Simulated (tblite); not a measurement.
# Run report: C₃H₉B₂N₂P, geometry relaxation (part 1 of 2)

The run: geometry relaxation of C₃H₉B₂N₂P, SMILES C#CCB(P)B(N)N. Method and program: GFN2-xTB geometry optimisation, gas phase (tblite 0.8.0).

It belongs to a series of runs on one base structure; here: H on B replaced by PH2.

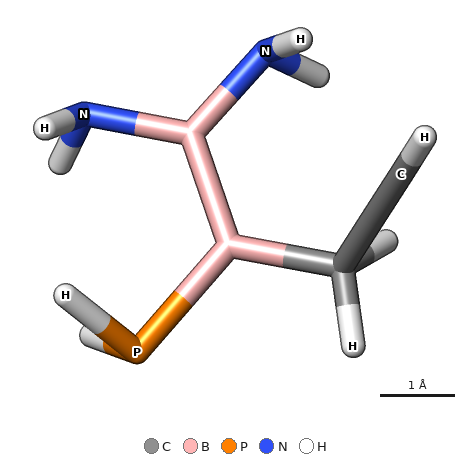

Fig. 1: The structure as given in the input (stick view, seen at a tilt).

## Input file
```
{"job": {"kind": "relax", "xc": "GFN2-xTB", "basis": "xTB"}, "charge": 0, "multiplicity": 1}
C      3.038100     0.507600     0.938800
C      2.232600     0.461700     0.022400
C      1.285000     0.390500    -1.068300
B     -0.043300    -0.370300    -0.622400
P     -0.437200    -2.097400    -1.409100
B     -1.114900     0.324900     0.477300
N     -2.375500    -0.398600     0.909000
N     -0.822800     1.716100     1.050600
H      3.729100     0.554000     1.737800
H      1.741100    -0.141800    -1.918600
H      1.013000     1.420000    -1.400800
H     -1.804800    -1.752400    -1.767800
H     -0.782000    -2.734400    -0.148700
H     -2.932400    -0.608500     0.053300
H     -2.095500    -1.304900     1.337500
H      0.086300     1.673800     1.555100
H     -0.723900     2.371800     0.244200
```

The first line tells a small driver script what to run in tblite; the rest is the geometry in Å.

Machine: 1 CPU thread, shared host.

Command:
```bash
OMP_NUM_THREADS=1 python <driver script> task.json out
```

## The program's output
```
step      E/eV     max force
  0    -589.95438    2.426
  1    -589.97547    6.530
  2    -590.18322    0.661
  3    -590.20978    0.420
  4    -590.24355    0.418
  5    -590.25881    0.352
  6    -590.26971    0.219
  7    -590.27614    0.201
  8    -590.28374    0.216
  9    -590.29020    0.252
 10    -590.29574    0.162
 11    -590.30038    0.198
 12    -590.30644    0.186
 13    -590.31610    0.323
 14    -590.33187    0.429
 15    -590.35238    0.521
 16    -590.37927    0.587
 17    -590.44508    0.737
 18    -590.51009    1.798
 19    -590.48685    2.230
 20    -590.69560    1.215
 21    -590.85195    0.941
 22    -591.14290    1.394
 23    -591.24664    0.765
 24    -591.36167    1.053
 25    -591.48312    1.098
 26    -591.56954    1.297
 27    -591.67456    1.010
 28    -591.74199    0.778
 29    -591.83652    0.690
 30    -591.87373    0.582
 31    -591.92908    0.538
 32    -591.96747    0.395
 33    -591.98813    0.381
 34    -592.00685    0.375
 35    -592.02158    0.438
 36    -592.03840    0.334
 37    -592.05717    0.309
 38    -592.07632    0.297
 39    -592.09050    0.312
 40    -592.10494    0.305
 41    -592.11776    0.310
 42    -592.12803    0.365
 43    -592.13770    0.253
 44    -592.14429    0.181
 45    -592.14964    0.136
 46    -592.15283    0.152
 47    -592.15492    0.127
 48    -592.15689    0.133
 49    -592.15879    0.103
 50    -592.16009    0.081
 51    -592.16086    0.060
 52    -592.16149    0.057
 53    -592.16227    0.092
 54    -592.16326    0.111
 55    -592.16429    0.092
 56    -592.16521    0.078
 57    -592.16612    0.070
 58    -592.16711    0.094
 59    -592.16810    0.088
 60    -592.16887    0.062
 61    -592.16941    0.054
 62    -592.16989    0.057
 63    -592.17059    0.077
 64    -592.17176    0.103
 65    -592.17321    0.138
 66    -592.17445    0.112
 67    -592.17519    0.055
 68    -592.17565    0.055
 69    -592.17623    0.085
 70    -592.17734    0.151
 71    -592.17925    0.201
 72    -592.18152    0.181
 73    -592.18342    0.123
 74    -592.18515    0.128
 75    -592.18712    0.144
 76    -592.18971    0.187
 77    -592.19294    0.144
 78    -592.19555    0.149
 79    -592.19763    0.110
 80    -592.19956    0.134
 81    -592.20233    0.139
 82    -592.20664    0.170
 83    -592.21390    0.217
 84    -592.21983    0.302
 85    -592.21783    0.816
 86    -592.22913    0.210
 87    -592.23218    0.150
 88    -592.23663    0.141
 89    -592.25050    0.284
 90    -592.25839    0.234
 91    -592.26652    0.274
 92    -592.28036    0.340
 93    -592.28584    0.212
 94    -592.29197    0.200
 95    -592.29805    0.251
 96    -592.30274    0.292
 97    -592.31239    0.236
 98    -592.32297    0.245
 99    -592.31258    0.880
100    -592.33552    0.291
101    -592.33935    0.196
102    -592.34384    0.138
103    -592.35118    0.174
104    -592.35401    0.175
105    -592.35742    0.111
106    -592.35922    0.129
107    -592.36066    0.102
108    -592.36269    0.207
109    -592.36583    0.229
110    -592.36906    0.209
111    -592.37219    0.132
112    -592.37400    0.105
113    -592.37535    0.126
114    -592.37649    0.124
115    -592.37831    0.118
116    -592.37991    0.113
117    -592.38148    0.131
118    -592.38265    0.095
119    -592.38393    0.071
120    -592.38538    0.101
121    -592.38697    0.118
122    -592.38815    0.142
123    -592.38877    0.074
124    -592.38922    0.087
125    -592.38957    0.061
126    -592.39007    0.086
127    -592.39065    0.044
128    -592.39094    0.035
129    -592.39124    0.039
130    -592.39165    0.039
131    -592.39225    0.054
132    -592.39295    0.056
133    -592.39346    0.039
134    -592.39370    0.038
135    -592.39386    0.034
136    -592.39408    0.034
137    -592.39438    0.040
138    -592.39468    0.032
139    -592.39486    0.023
140    -592.39495    0.022
141    -592.39502    0.021
142    -592.39511    0.024
143    -592.39522    0.024
144    -592.39532    0.021
145    -592.39541    0.025
146    -592.39549    0.024
147    -592.39557    0.019
148    -592.39564    0.018
149    -592.39571    0.022
150    -592.39577    0.024
151    -592.39582    0.018
152    -592.39586    0.014
153    -592.39590    0.014
154    -592.39595    0.021
155    -592.39602    0.029
156    -592.39611    0.029
157    -592.39623    0.023
158    -592.39637    0.024
159    -592.39652    0.038
160    -592.39668    0.048
161    -592.39685    0.043
162    -592.39702    0.026
163    -592.39715    0.023
164    -592.39727    0.032
165    -592.39741    0.035
166    -592.39757    0.033
167    -592.39778    0.035
168    -592.39802    0.034
169    -592.39826    0.047
170    -592.39847    0.049
171    -592.39866    0.040
172    -592.39886    0.030
173    -592.39909    0.033
174    -592.39936    0.036
175    -592.39969    0.049
176    -592.40009    0.061
177    -592.40053    0.067
178    -592.40097    0.064
179    -592.40126    0.050
180    -592.40152    0.037
181    -592.40197    0.054
182    -592.40267    0.071
183    -592.40340    0.106
184    -592.40513    0.186
185    -592.40736    0.173
186    -592.40896    0.222
187    -592.40946    0.217
188    -592.40902    0.280
189    -592.41105    0.131
190    -592.41212    0.092
191    -592.41287    0.128
192    -592.41400    0.138
193    -592.41488    0.252
194    -592.41558    0.149
195    -592.41569    0.131
196    -592.41624    0.124
197    -592.41684    0.138
198    -592.41760    0.113
199    -592.41903    0.144
200    -592.41958    0.172
201    -592.42023    0.118
202    -592.42089    0.102
203    -592.42136    0.054
204    -592.42169    0.057
205    -592.42197    0.047
206    -592.42236    0.050
207    -592.42253    0.041
208    -592.42269    0.033
209    -592.42283    0.054
210    -592.42300    0.042
211    -592.42323    0.039
212    -592.42357    0.039
213    -592.42394    0.031
214    -592.42434    0.043
215    -592.42470    0.067
216    -592.42494    0.090
217    -592.42542    0.042
218    -592.42572    0.032
219    -592.42590    0.035
220    -592.42598    0.022
221    -592.42607    0.027
222    -592.42612    0.026
223    -592.42616    0.016
224    -592.42619    0.019
225    -592.42621    0.015
226    -592.42623    0.011
227    -592.42624    0.007
```

## Trajectory as extended XYZ (Å, eV, eV/Å), 13 of the 228 frames kept, from step=0 to step=227
```
17
Properties=species:S:1:pos:R:3:forces:R:3 step=0 energy=-589.95438
C     3.0381    0.5076    0.9388   -1.4950  -0.0850  -1.5870
C     2.2326    0.4617    0.0224    1.6170   0.1910   1.7990
C     1.2850    0.3905   -1.0683   -0.3640  -0.1020  -0.5580
B    -0.0433   -0.3703   -0.6224    0.0690   0.0010  -0.0380
P    -0.4372   -2.0974   -1.4091   -0.5490  -0.3950   0.1300
B    -1.1149    0.3249    0.4773   -0.7200   0.8180   0.9960
N    -2.3755   -0.3986    0.9090    0.8330  -0.0600  -0.5760
N    -0.8228    1.7161    1.0506    0.2330  -0.9090  -0.7620
H     3.7291    0.5540    1.7378   -0.2190  -0.0190  -0.2880
H     1.7411   -0.1418   -1.9186    0.1860   0.3090   0.1510
H     1.0130    1.4200   -1.4008    0.3370  -0.4720   0.1920
H    -1.8048   -1.7524   -1.7678    0.7830  -0.2470   0.4630
H    -0.7820   -2.7344   -0.1487   -0.0130   0.5120  -0.7970
H    -2.9324   -0.6085    0.0533    0.5010  -0.0050   0.9640
H    -2.0955   -1.3049    1.3375   -0.4810   0.7990  -0.4940
H     0.0863    1.6738    1.5551   -0.8600   0.2600  -0.6100
H    -0.7239    2.3718    0.2442    0.1410  -0.5970   1.0150
17
Properties=species:S:1:pos:R:3:forces:R:3 step=19 energy=-590.48685
C     2.8890    0.4520    0.9045   -0.2610   0.0820  -0.4000
C     2.2086    0.4239   -0.0844   -0.4600  -0.2690   0.1270
C     1.3353    0.3427   -1.2659    0.2720   0.2470   0.5280
B    -0.1067   -0.3233   -0.9956   -0.1610   0.9650   1.5980
P    -0.2917   -2.1572   -1.4984   -1.0760  -0.6170  -0.0250
B    -1.1410    0.3702    0.3296    0.4730  -0.2470   0.4760
N    -2.1716   -0.4301    0.9715    0.5960  -0.1330   0.2840
N    -0.7018    1.5538    0.9940    0.2050  -0.1610   1.7480
H     3.5158    0.5596    1.7377    0.0330  -0.0590   0.0020
H     1.9352   -0.1265   -2.0312    0.0900  -0.6280  -0.3620
H     1.2643    1.3695   -1.5971   -0.3520   0.5880  -0.1040
H    -1.6632   -1.8690   -1.9400    0.8070  -0.5130   0.4630
H    -0.6667   -2.8071   -0.2294    0.0610   0.8870  -0.9630
H    -2.9715   -0.5324    0.4167   -0.9240  -0.4350  -1.2390
H    -2.3695   -0.9667    1.8026    0.7510   0.6520   0.2420
H    -0.5719    1.7970    2.0261   -0.7640  -0.7680  -1.9490
H    -0.4994    2.3556    0.4493    0.7090   0.4070  -0.4260
17
Properties=species:S:1:pos:R:3:forces:R:3 step=38 energy=-592.07632
C     2.7576    0.4517    0.8808    0.0430   0.0210  -0.0740
C     2.0882    0.4476   -0.1103    0.1270   0.0330  -0.0130
C     1.2916    0.3896   -1.3137   -0.1840   0.0160   0.0000
B    -0.0945   -0.2796   -0.9024   -0.1230   0.0260  -0.0490
P    -0.3585   -2.0610   -1.6316    0.0320  -0.1660   0.0050
B    -1.0492    0.3322    0.3464    0.2130   0.1200   0.1000
N    -2.1319   -0.3824    0.8988    0.0900   0.0130   0.0390
N    -0.6786    1.5240    1.0143   -0.0670  -0.0790   0.2080
H     3.4006    0.4862    1.6997    0.1030  -0.0030   0.2790
H     1.8629   -0.1883   -2.0503   -0.0940   0.1570  -0.0660
H     1.1607    1.4183   -1.6731    0.0470  -0.1370  -0.0650
H    -1.7224   -1.9947   -1.9076    0.0180   0.1200   0.1460
H    -0.5941   -2.5442   -0.3430   -0.0200  -0.1260  -0.1310
H    -2.5068   -1.2298    0.5154    0.0010  -0.0550  -0.0940
H    -2.5038   -0.1769    1.8091   -0.1630   0.1070  -0.0180
H    -1.1361    1.8399    1.8556   -0.0650  -0.0710  -0.0400
H     0.2073    1.9795    0.9021    0.0430   0.0230  -0.2300
17
Properties=species:S:1:pos:R:3:forces:R:3 step=57 energy=-592.16612
C     2.8078    0.4761    0.8696    0.0620   0.0010   0.0130
C     2.1482    0.4509   -0.1296   -0.0190   0.0540   0.0190
C     1.2881    0.3880   -1.2963    0.0640  -0.0160   0.0220
B    -0.0383   -0.3485   -0.8187    0.0370  -0.0590   0.0090
P    -0.3951   -2.0744   -1.6534   -0.0280   0.0160  -0.0290
B    -0.9794    0.2746    0.4273   -0.0210   0.0540  -0.0160
N    -2.1244   -0.3987    0.8965    0.0040   0.0020  -0.0010
N    -0.6430    1.4916    1.0535   -0.0050   0.0300   0.0450
H     3.4232    0.5094    1.7186    0.0010   0.0000  -0.0180
H     1.8340   -0.1258   -2.0924   -0.0160  -0.0160  -0.0490
H     1.0974    1.4120   -1.6333   -0.0090  -0.0050   0.0150
H    -1.7651   -1.8519   -1.7637   -0.0020  -0.0210  -0.0060
H    -0.5775   -2.7306   -0.4398    0.0140   0.0030  -0.0020
H    -2.4373   -1.2761    0.5194   -0.0170   0.0280   0.0050
H    -2.7018   -0.0636    1.6476   -0.0320  -0.0090   0.0360
H    -1.1295    1.8653    1.8516   -0.0330  -0.0230  -0.0270
H     0.1856    2.0136    0.8330    0.0000  -0.0400  -0.0150
17
Properties=species:S:1:pos:R:3:forces:R:3 step=76 energy=-592.18971
C     2.9941    0.5507    0.8427    0.0100  -0.0200  -0.0170
C     2.2322    0.4807   -0.0786    0.0120  -0.0240   0.0300
C     1.3161    0.3210   -1.1889    0.0080   0.0170  -0.0120
B    -0.0371   -0.3965   -0.7701   -0.1180  -0.1450   0.0070
P    -0.4937   -2.0062   -1.7760   -0.0410   0.1150   0.0080
B    -1.0099    0.2448    0.4449   -0.0140   0.0380   0.0350
N    -2.1998   -0.3753    0.8792    0.0180   0.0140  -0.0370
N    -0.6748    1.4675    1.0627    0.0060   0.0230  -0.0200
H     3.6810    0.6064    1.6340   -0.0320   0.0450  -0.0070
H     1.8564   -0.1598   -2.0094    0.0230  -0.0850  -0.0020
H     1.0315    1.3184   -1.5408    0.0520   0.0990  -0.0340
H    -1.8781   -1.8844   -1.6498    0.0660  -0.0220   0.0340
H    -0.4236   -2.7923   -0.6287    0.0240   0.0020  -0.0270
H    -2.5618   -1.2321    0.4986    0.0480   0.0170  -0.0070
H    -2.7856    0.0073    1.6006   -0.0420   0.0010   0.0330
H    -1.2377    1.8999    1.7760    0.0170  -0.0210   0.0270
H     0.1836    1.9618    0.8939   -0.0380  -0.0550  -0.0110
17
Properties=species:S:1:pos:R:3:forces:R:3 step=95 energy=-592.29805
C     3.1032    0.6686    0.8045   -0.0220  -0.0510  -0.0250
C     2.2854    0.4028   -0.0298   -0.0800   0.1130   0.0480
C     1.3381    0.1217   -1.0884    0.0350   0.0120  -0.0020
B    -0.1451   -0.3449   -0.7108    0.0180  -0.0270  -0.0710
P    -0.7264   -1.6983   -1.9313    0.0930  -0.0770   0.1540
B    -1.1273    0.3298    0.4846    0.0700  -0.0590   0.0130
N    -2.3490   -0.2714    0.8522    0.0660  -0.0450   0.0360
N    -0.7557    1.5121    1.1528   -0.0160  -0.0300   0.1090
H     3.8348    0.8711    1.5298   -0.0660  -0.0140   0.0050
H     1.8294   -0.5738   -1.7841   -0.0320   0.0120   0.0440
H     1.2020    1.0599   -1.6485   -0.0330  -0.0490   0.0010
H    -1.8545   -2.1549   -1.2707   -0.0830  -0.0250   0.0200
H     0.0840   -2.6741   -1.3514   -0.0230   0.0770  -0.1620
H    -2.6472   -1.1628    0.4993   -0.0520   0.0170  -0.0740
H    -2.9652    0.0843    1.5619    0.0080   0.0450   0.0460
H    -1.2484    1.9048    1.9432    0.0920  -0.0370  -0.2310
H     0.1348    1.9373    0.9769    0.0240   0.1370   0.0880
```

The GFN2-xTB geometry optimisation behind this (17 atoms in its input) took 1.7 s (wall time) on one thread of Arm Neoverse V1, with a peak memory of 0.18 GiB. The machine was shared with other jobs, which can slow a run.
